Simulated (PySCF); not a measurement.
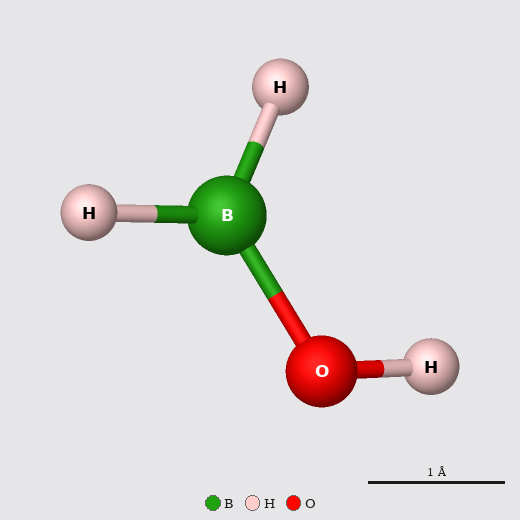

Source: calculation with PySCF.

Ball-and-stick drawing of a structure. Every bond is drawn as one stick, whatever its order.

Describe the molecule.

Formula BH₃O. The point group is Cs. All atoms lie on one plane. Coordination: 1 B trigonal planar; 1 O bent.

Run time: a run of the PBE0-D4/def2-TZVP relaxation behind this (5 atoms in its input) took 5.1 s of wall time on 4 threads of Arm Neoverse V2. The host was shared with other jobs, which can slow a run.
